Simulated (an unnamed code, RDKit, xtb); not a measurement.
**C4H8F2SSi: which of the isomers drawn lies lowest?**

A sample of isomers of C4H8F2SSi is drawn. Aim: find which of them has the lowest free energy at 298.15 K, then its properties. The sample is small against all isomers, and the most stable one of this formula need not be in it.

The funnel: GFN2-xTB relaxations, single points with a density functional, relaxations at r2SCAN-D4/def2-SVP, harmonic vibrations (at GFN2-xTB), and a last energy at a higher level. All values are calculated.

### 1 Drawing up candidates

Isomers were taken from a list of plausible structures; this is a sample, not all of them. That gives 6 candidates.

```csv
label,SMILES,spin
c149,CS[SiH2]C(C)=C(F)F,singlet
c159,CS[C@@H]1C[Si@@H](F)[C@@H]1F,singlet
c601,C[C@](F)([SiH3])C(=S)CF,singlet
c730,FC(F)[SiH2]SC1CC1,singlet
c912,C=C(C)S[C@H](F)[SiH2]F,singlet
c921,C[C@@]1(F)[SiH2]CS[C@@H]1F,singlet
```

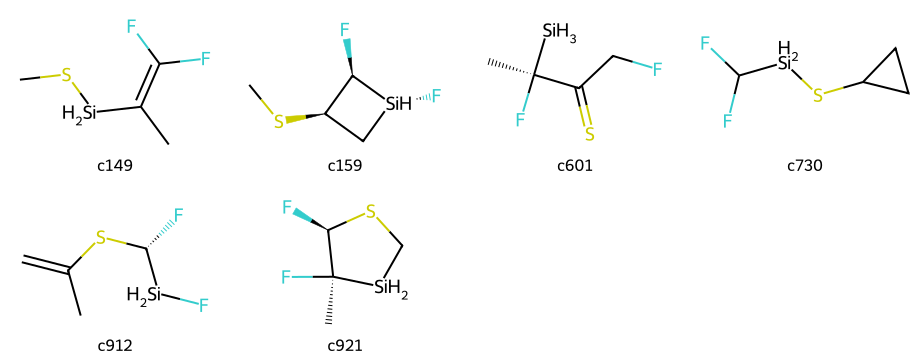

Structural formulas of the candidates.

Candidates are built by distance geometry, with a force field where one applies, in up to four conformers (letters a to d).

### 2 Cheap relaxation of all starts

All 21 starts are relaxed the same way. One of them, c912c (taken from a list of plausible isomers, embedded by distance geometry and MMFF94), in full:

File start.xyz:

```xyz
16
c912c
C      0.624571    -2.999779     1.452829
C     -0.165699    -2.099853     0.904414
C     -1.274173    -2.490448    -0.118552
C      1.417656    -0.035192     0.109305
F      2.557136    -0.689494     0.530506
F      0.559848     2.584004    -0.573551
S      0.015797    -0.410278     1.235090
Si     1.748850     1.827819     0.081022
H      0.473953    -4.068892     1.281680
H      1.402187    -2.726065     2.188022
H     -2.282759    -2.126471     0.310495
H     -1.116720    -2.059237    -1.055385
H     -1.334069    -3.605906    -0.224867
H      1.152818    -0.379471    -0.898547
H      1.921463     2.379810     1.481129
H      2.921035     2.141620    -0.647959
```

Command:

```bash
$ xtb start.xyz --gfn 2 --opt
```

Log, shortened:

```text
* xtb version 6.7.1
[...]
          :  # basis functions                  52          :
[...]
          :  # electrons                        48          :
[...]
          :  Hamiltonian                  GFN2-xTB          :
[...]
          :  net charge                          0          :
          :  unpaired electrons                  0          :
[...]
   *** convergence criteria satisfied after 13 iterations ***
[...]
   *** GEOMETRY OPTIMIZATION CONVERGED AFTER 53 ITERATIONS ***
[...]
   *** convergence criteria satisfied after 3 iterations ***
[...]
         ::                     SUMMARY                     ::
         :::::::::::::::::::::::::::::::::::::::::::::::::::::
         :: total energy             -27.109052189277 Eh    ::
         :: gradient norm              0.000402530704 Eh/a0 ::
         :: HOMO-LUMO gap              3.950012381967 eV    ::
         ::.................................................::
         :: SCC energy               -27.349022084342 Eh    ::
         :: -> isotropic ES            0.044274303880 Eh    ::
         :: -> anisotropic ES          0.000439730335 Eh    ::
         :: -> anisotropic XC          0.004153653219 Eh    ::
         :: -> dispersion             -0.012031422865 Eh    ::
         :: repulsion energy           0.239969895065 Eh    ::
         :: add. restraining           0.000000000000 Eh    ::
         :: total charge              -0.000000000000 e     ::
         :::::::::::::::::::::::::::::::::::::::::::::::::::::
[...]
        24        2.0000           -0.3700900             -10.0707 (HOMO)
        25                         -0.2249297              -6.1206 (LUMO)
[...]
     #   Z          covCN         q      C6AA      α(0)
     1   6          2.879    -0.110    30.777     9.095
     2   6          2.930     0.057    26.733     8.479
     3   6          3.808    -0.110    22.593     6.766
     4   6          3.546     0.070    20.383     6.606
     5   9          0.804    -0.265    11.930     4.080
     6   9          0.705    -0.255    11.828     4.061
     7  16          2.152    -0.177   148.567    20.515
     8  14          3.527     0.557    98.224    19.125
     9   1          0.926     0.041     2.437     2.441
    10   1          0.926     0.050     2.314     2.379
    11   1          0.925     0.059     2.213     2.326
    12   1          0.925     0.058     2.227     2.334
    13   1          0.925     0.051     2.306     2.375
    14   1          0.924     0.046     2.372     2.409
[...]
     #   Z sym  total        # sym  WBO       # sym  WBO       # sym  WBO
 ---------------------------------------------------------------------------
     1   6      3.986 --     2      1.891    10      0.971     9      0.966
     2   6      3.961 --     1      1.891     3      1.027     7      1.012
     3   6      3.994 --     2      1.027    13      0.980    11      0.970
                            12      0.969
     4   6      3.851 --     7      1.006    14      0.968     5      0.944
                             8      0.812
     5   9      1.013 --     4      0.944
     6   9      1.216 --     8      1.120
     7  16      2.231 --     2      1.012     4      1.006
     8  14      3.743 --     6      1.120    15      0.892    16      0.889
                             4      0.812
     9   1      0.998 --     1      0.966
    10   1      0.997 --     1      0.971
[...]
molecular dipole:
                 x           y           z       tot (Debye)
 q only:       -0.133       0.465      -0.261
   full:        0.030      -0.035      -0.241       0.623
molecular quadrupole (traceless):
[...]
          | TOTAL ENERGY              -27.109052189277 Eh   |
          | GRADIENT NORM               0.000402530704 Eh/α |
          | HOMO-LUMO GAP               3.950012381967 eV   |
           -------------------------------------------------
[...]
```

### 3 What the search left

21 of the 21 relaxations converged; 1 ended on a minimum already found. 20 distinct structures remain:

```csv
label,start,SMILES after,spin,energy (kcal/mol)
c912c,drawn,C=C(C)S[C@H](F)[SiH2]F,singlet,0.0
c159b,drawn,CS[C@@H]1C[Si@@H](F)[C@@H]1F,singlet,0.7
c159d,drawn,CS[C@@H]1C[Si@@H](F)[C@@H]1F,singlet,1.0
c912a,drawn,C=C(C)S[C@H](F)[SiH2]F,singlet,1.2
c912b,drawn,C=C(C)S[C@H](F)[SiH2]F,singlet,1.3
c159c,drawn,CS[C@@H]1C[Si@@H](F)[C@@H]1F,singlet,1.9
c159a,drawn,CS[C@@H]1C[Si@@H](F)[C@@H]1F,singlet,2.2
c912d,drawn,C=C(C)S[C@H](F)[SiH2]F,singlet,2.4
c149b,drawn,CS[SiH2]C(C)=C(F)F,singlet,14.6
c149a,drawn,CS[SiH2]C(C)=C(F)F,singlet,15.4
c149c,drawn,CS[SiH2]C(C)=C(F)F,singlet,16.8
c921a,drawn,C[C@@]1(F)[SiH2]CS[C@@H]1F,singlet,21.0
c730c,drawn,FC(F)[SiH2]SC1CC1,singlet,21.8
c730b,drawn,FC(F)[SiH2]SC1CC1,singlet,22.5
c730a,drawn,FC(F)[SiH2]SC1CC1,singlet,22.6
c730d,drawn,FC(F)[SiH2]SC1CC1,singlet,23.2
c921b,drawn,C[C@@]1(F)[SiH2]CS[C@@H]1F,singlet,26.0
c601a,drawn,C[C@](F)([SiH3])C(=S)CF,singlet,29.9
c601b,drawn,C[C@](F)([SiH3])C(=S)CF,singlet,31.4
c601d,drawn,C[C@](F)([SiH3])C(=S)CF,singlet,32.1
```

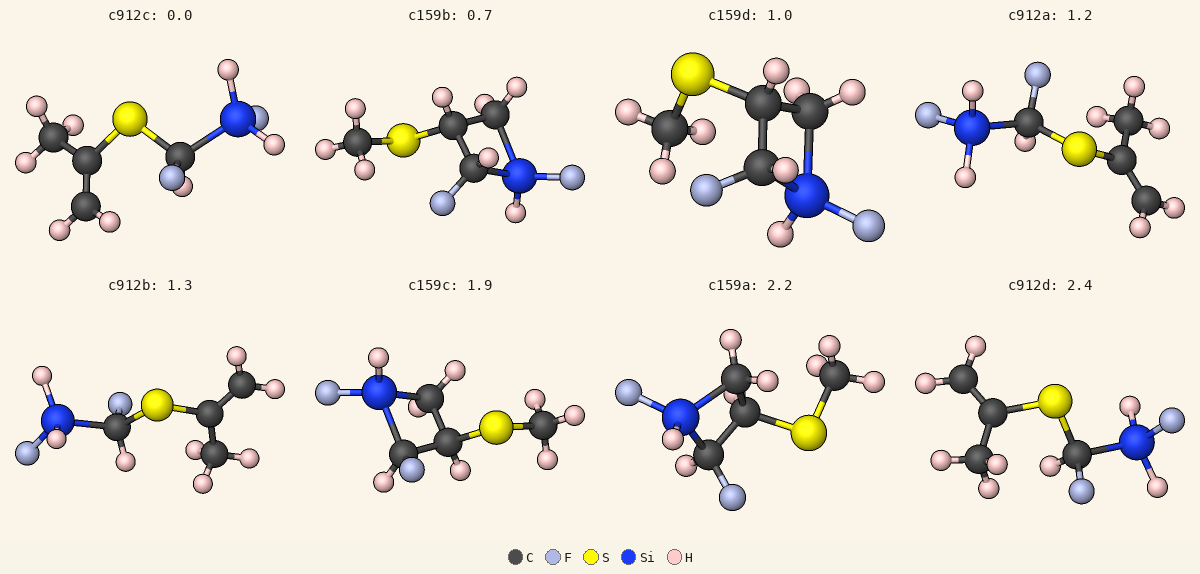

The 8 lowest minima that did not fall apart, with their GFN2-xTB energies in kcal/mol.

### 4 Second filter: single points

A choice of the minima (the low ones first, few conformers of a pattern, up to a cap) and the lowest that fell apart get a single point at r2SCAN-D4/def2-SVP on the tight-binding geometry, and one at HF/STO-3G for comparison. The lowest singlets are also tried as triplets at the same geometry (label ending in t). Within 30 kcal/mol but not screened, among others: c912b, c159c, c159a, c912d, c149c, c730a, c730d. The first, c912c:

File input.yaml:

```yaml
crystal:
  periodic: [false, false, false]
  atoms:
    - {symbol: C, position_ang: [0.781962, -2.949534, 0.705342]}
    - {symbol: C, position_ang: [-0.242615, -2.116481, 0.632766]}
    - {symbol: C, position_ang: [-1.650201, -2.512818, 0.329077]}
    - {symbol: C, position_ang: [1.642471, -0.007762, 0.509883]}
    - {symbol: F, position_ang: [2.466384, -0.335021, 1.570406]}
    - {symbol: F, position_ang: [1.426560, 1.915228, -1.495968]}
    - {symbol: S, position_ang: [-0.096382, -0.359856, 0.908477]}
    - {symbol: Si, position_ang: [1.837367, 1.850894, 0.057434]}
    - {symbol: H, position_ang: [0.644031, -4.000993, 0.518439]}
    - {symbol: H, position_ang: [1.780192, -2.642797, 0.960821]}
    - {symbol: H, position_ang: [-2.316452, -2.154768, 1.112622]}
    - {symbol: H, position_ang: [-1.970653, -2.061807, -0.609548]}
    - {symbol: H, position_ang: [-1.735117, -3.593837, 0.253925]}
    - {symbol: H, position_ang: [1.927773, -0.673191, -0.311355]}
    - {symbol: H, position_ang: [0.885130, 2.673576, 0.776037]}
    - {symbol: H, position_ang: [3.241445, 2.211332, 0.137271]}
basis:
  gaussian: {orbitals: def2-SVP}
hamiltonian: {xc: {name: r2SCAN}, dispersion: d4}
scf: {lower_state_search: "off"}
```

Command:

```bash
$ dft run input.yaml --threads 4 --pin off --max-ram 7830MiB --events-out events.jsonl --progress --plain --runs-dir runs
```

Log, shortened:

```text
Warning: RAYON_NUM_THREADS=4 ignored (pool sized by the plan → 4); use --threads N
Functional definition: r2SCAN
  name "r2SCAN"
[...]
1793 factors; their error is unknown
[...]
mean field -28406.10867983 eV, -1043.9052396317 hartree, gradient 5.5e-6 eV, S^2 0.000000; 0 other end points of the search recorded, 0 dependent functions left out
reference -28406.10869187 eV, -1043.9052400741 hartree; 40, 40 occupied and 120, 120 virtual orbitals, 1793 factors
Total energy: -28406.21969845 eV, -1043.9093194906 hartree
Checks for a lower state left out: stability, starts, cluster_reference, orbital_swaps, neighbouring_geometries, increment
```

Wall time 2.7 s (4 threads of Arm Neoverse V1, shared host); peak memory 0.23 GiB.

Relative energies in kcal/mol, each column from its lowest structure that stays in one piece:

```csv
label,SMILES,spin,GFN2-xTB,HF/STO-3G,r2SCAN-D4/def2-SVP
c159b,CS[C@@H]1C[Si@@H](F)[C@@H]1F,singlet,0.7,7.6,0.0
c159d,CS[C@@H]1C[Si@@H](F)[C@@H]1F,singlet,1.0,8.8,2.5
c912c,C=C(C)S[C@H](F)[SiH2]F,singlet,0.0,33.2,6.6
c912a,C=C(C)S[C@H](F)[SiH2]F,singlet,1.2,34.5,7.6
c149a,CS[SiH2]C(C)=C(F)F,singlet,15.4,14.1,12.2
c149b,CS[SiH2]C(C)=C(F)F,singlet,14.6,14.9,13.8
c921a,C[C@@]1(F)[SiH2]CS[C@@H]1F,singlet,21.0,0.0,20.6
c921b,C[C@@]1(F)[SiH2]CS[C@@H]1F,singlet,26.0,2.5,25.6
c730b,FC(F)[SiH2]SC1CC1,singlet,22.5,28.3,30.0
c730c,FC(F)[SiH2]SC1CC1,singlet,21.8,29.1,33.0
c601a,C[C@](F)([SiH3])C(=S)CF,singlet,29.9,59.8,42.5
c912ct,C=C(C)S[C@H](F)[SiH2]F,triplet,–,–,96.1
c159bt,CS[C@@H]1C[Si@@H](F)[C@@H]1F,triplet,–,–,116.1
```

Measured from c159b, GFN2-xTB misplaces c601a by 13 kcal/mol against r2SCAN-D4/def2-SVP, so minima dropped on its energies alone could hide the lowest isomer.

### 5 Third filter: density-functional geometries

3 candidates are relaxed at r2SCAN-D4/def2-SVP (chosen among the lowest in one piece, one conformer a pattern). The first, c159b:

File input.yaml:

```yaml
crystal:
  periodic: [false, false, false]
  atoms:
    - {symbol: C, position_ang: [0.821024, -1.844720, -1.593890]}
    - {symbol: C, position_ang: [-0.085064, -0.475867, 0.666749]}
    - {symbol: C, position_ang: [-1.083370, -0.421282, 1.840910]}
    - {symbol: C, position_ang: [-0.326091, 0.943663, 0.106514]}
    - {symbol: F, position_ang: [-2.116180, 2.360752, 1.974559]}
    - {symbol: F, position_ang: [-0.276611, 1.050046, -1.267525]}
    - {symbol: S, position_ang: [-0.610314, -1.796270, -0.481030]}
    - {symbol: Si, position_ang: [-2.003234, 1.046118, 1.043378]}
    - {symbol: H, position_ang: [1.717071, -2.066248, -1.019328]}
    - {symbol: H, position_ang: [0.630453, -2.640801, -2.305938]}
    - {symbol: H, position_ang: [0.914169, -0.896520, -2.112577]}
    - {symbol: H, position_ang: [0.949176, -0.685016, 0.944621]}
    - {symbol: H, position_ang: [-0.583482, -0.176033, 2.777595]}
    - {symbol: H, position_ang: [-1.611088, -1.360322, 1.983560]}
    - {symbol: H, position_ang: [-3.255659, 0.915929, 0.340105]}
    - {symbol: H, position_ang: [0.435601, 1.639981, 0.479234]}
basis:
  gaussian: {orbitals: def2-SVP}
total_charge: 0
hamiltonian: {xc: {name: r2SCAN}, dispersion: d4}
scf: {lower_state_search: off}
relax: {f_tol: 0.006}
```

Command:

```bash
$ dft run input.yaml --threads 4 --pin off --max-ram 7830MiB --events-out events.jsonl --progress --plain --runs-dir runs
```

Log, shortened:

```text
Warning: RAYON_NUM_THREADS=4 ignored (pool sized by the plan → 4); use --threads N
[...]
[... 2 set-up lines as earlier in the session ...]
[...]
1793 factors; their error is unknown
[...]
mean field -28406.38876501 eV, -1043.9155325722 hartree, gradient 8.9e-6 eV, S^2 0.000000; 0 other end points of the search recorded, 0 dependent functions left out
[...]
reference -28406.38877624 eV, -1043.9155329849 hartree; 40, 40 occupied and 120, 120 virtual orbitals, 1793 factors
relax step   1: F+E_penalty+E_count = -28406.50502548 eV  Δ(F+E_penalty+E_count) = +0.000e0 eV  max|allowed force component| = 1.746e0 eV/Å  Δτ_max = 0.0000 Å  (19 SCF iters, accepted)
[...]
relax step   4: F+E_penalty+E_count = -28406.66529032 eV  Δ(F+E_penalty+E_count) = -1.779e-2 eV  max|allowed force component| = 2.113e-1 eV/Å  Δτ_max = 0.1324 Å  (20 SCF iters, accepted)
[...]
Atom 7 at    -1.939350     0.930530     0.891036 Å, force     0.000208    -0.000464    -0.000309 eV/Å
Atom 8 at     1.617996    -1.941615    -1.228165 Å, force    -0.001852     0.000350    -0.000650 eV/Å
Atom 9 at     0.390068    -2.636245    -2.324533 Å, force     0.000013     0.000944     0.001359 eV/Å
Atom 10 at     0.622172    -0.855395    -2.264815 Å, force     0.000145    -0.001705     0.000828 eV/Å
Atom 11 at     1.019608    -0.762570     1.067327 Å, force    -0.000004     0.000088    -0.000035 eV/Å
Atom 12 at    -0.589568     0.064906     2.811601 Å, force     0.000395     0.000095    -0.000577 eV/Å
Atom 13 at    -1.514064    -1.338893     2.201996 Å, force     0.000093     0.000099     0.000361 eV/Å
Atom 14 at    -3.093669     0.563646     0.035961 Å, force     0.000058     0.000267     0.000190 eV/Å
Atom 15 at     0.449675     1.632450     0.809687 Å, force    -0.000559     0.000411    -0.000721 eV/Å
Dipole moment:     0.301548    -0.205053     0.104635 e Å
Checks for a lower state left out: stability, starts, cluster_reference, orbital_swaps, neighbouring_geometries, increment
```

Run time: 46 s. Hardware: 4 threads of Arm Neoverse V1, shared host; peak memory 0.25 GiB.

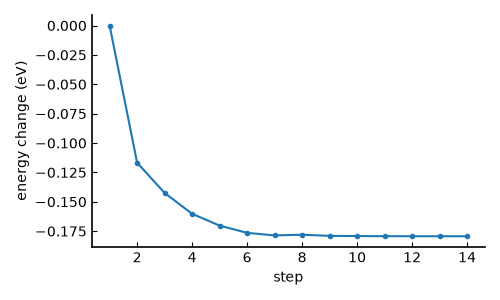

Energy along the run, all evaluated steps.

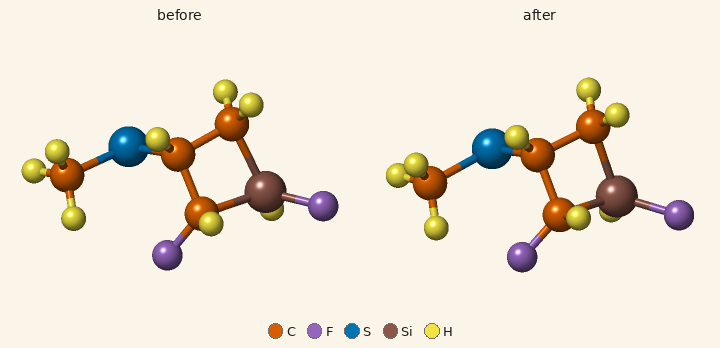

Before and after, at one scale.

After the run. Bond lengths: C2–C3 1.558 Å, C2–C4 1.553 Å, C4–F6 1.376 Å, C1–S7 1.814 Å, C2–S7 1.827 Å, C3–Si8 1.891 Å, C4–Si8 1.906 Å, F5–Si8 1.631 Å, C1–H9 1.101 Å, C1–H10 1.099 Å, C1–H11 1.096 Å, C2–H12 1.106 Å, C3–H13 1.103 Å, C3–H14 1.100 Å, Si8–H15 1.483 Å, C4–H16 1.111 Å. Some angles: C2–C3–Si8 87.8°, C3–C2–C4 98.0°, C3–C2–S7 106.1°, C4–C2–S7 112.2°, C2–C4–F6 116.7°, C2–C4–Si8 87.4°, F6–C4–Si8 125.8°, C1–S7–C2 101.9°, C3–Si8–C4 76.4°, C3–Si8–F5 115.7°.

### 6 After refinement

```csv
label,spin,r2SCAN-D4/def2-SVP (kcal/mol),"r2SCAN-D4/def2-SVP, relaxed (kcal/mol)",time
c159b,singlet,0.0,0.0,46 s
c912c,singlet,6.6,7.5,40 s
c149a,singlet,12.2,14.0,56 s
```

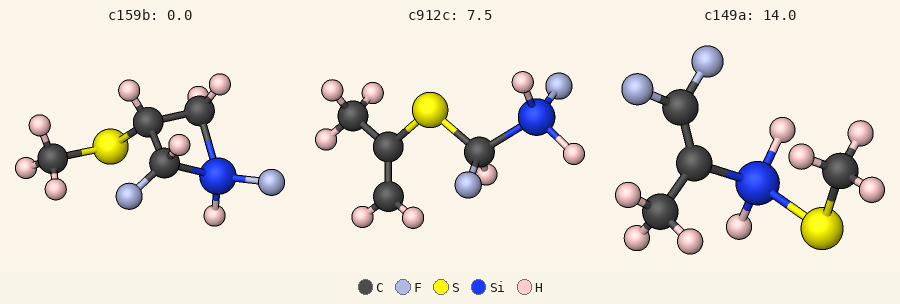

The relaxed structures, with energies at r2SCAN-D4/def2-SVP in kcal/mol.

### 7 Vibrations and thermal terms

The lowest few in one piece go on as finalists. In this search the thermal terms come from GFN2-xTB at its own nearest minimum. The first, c159b:

File start.xyz:

```xyz
16
c159b
C      0.624934    -1.780209    -1.675861
C     -0.007357    -0.491048     0.759903
C     -1.047284    -0.385504     1.914625
C     -0.166708     0.945390     0.192117
F     -2.377684     2.277836     1.698869
F      0.177874     1.130703    -1.127318
S     -0.650242    -1.760571    -0.385494
Si    -1.939350     0.930530     0.891036
H      1.617996    -1.941615    -1.228165
H      0.390068    -2.636245    -2.324533
H      0.622172    -0.855395    -2.264815
H      1.019608    -0.762570     1.067327
H     -0.589568     0.064906     2.811601
H     -1.514064    -1.338893     2.201996
H     -3.093669     0.563646     0.035961
H      0.449675     1.632450     0.809687
```

Command:

```bash
$ xtb start.xyz --gfn 2 --ohess tight
```

Log, shortened:

```text
* xtb version 6.7.1
[...]
          :  # basis functions                  52          :
[...]
          :  # electrons                        48          :
[...]
          :  Hamiltonian                  GFN2-xTB          :
[...]
          :  net charge                          0          :
          :  unpaired electrons                  0          :
[...]
   *** convergence criteria satisfied after 13 iterations ***
[...]
   *** GEOMETRY OPTIMIZATION CONVERGED AFTER 19 ITERATIONS ***
[...]
   *** convergence criteria satisfied after 3 iterations ***
[...]
         ::                     SUMMARY                     ::
         :::::::::::::::::::::::::::::::::::::::::::::::::::::
         :: total energy             -27.108007451702 Eh    ::
         :: gradient norm              0.000201735920 Eh/a0 ::
         :: HOMO-LUMO gap              3.660945471362 eV    ::
         ::.................................................::
         :: SCC energy               -27.317015997328 Eh    ::
         :: -> isotropic ES            0.045869738938 Eh    ::
         :: -> anisotropic ES         -0.000532702787 Eh    ::
         :: -> anisotropic XC          0.004851905258 Eh    ::
         :: -> dispersion             -0.012433593160 Eh    ::
         :: repulsion energy           0.209008545626 Eh    ::
         :: add. restraining           0.000000000000 Eh    ::
         :: total charge               0.000000000000 e     ::
         :::::::::::::::::::::::::::::::::::::::::::::::::::::
[...]
        24        2.0000           -0.3567502              -9.7077 (HOMO)
        25                         -0.2222133              -6.0467 (LUMO)
[...]
molecular dipole:
                 x           y           z       tot (Debye)
 q only:       -0.275      -0.169       0.520
   full:        0.424      -0.209       0.453       1.663
molecular quadrupole (traceless):
[...]
          | TOTAL ENERGY              -27.108007451706 Eh   |
          | TOTAL ENTHALPY            -26.984720893453 Eh   |
          | TOTAL FREE ENERGY         -27.031638876505 Eh   |
          | GRADIENT NORM               0.000201681989 Eh/α |
[...]
```

### 8 Zero-point energy and free-energy terms

As xtb prints them, at 298.15 K, with its own treatment of low modes:

```csv
label,SMILES,spin,lowest mode (cm⁻¹),zero-point (kcal/mol),G − E (kcal/mol)
c159b,CS[C@@H]1C[Si@@H](F)[C@@H]1F,singlet,41,70.4,47.9
c912c,C=C(C)S[C@H](F)[SiH2]F,singlet,31,67.7,44.3
c149a,CS[SiH2]C(C)=C(F)F,singlet,22,68.2,44.5
```

[end of part 1 of 2]
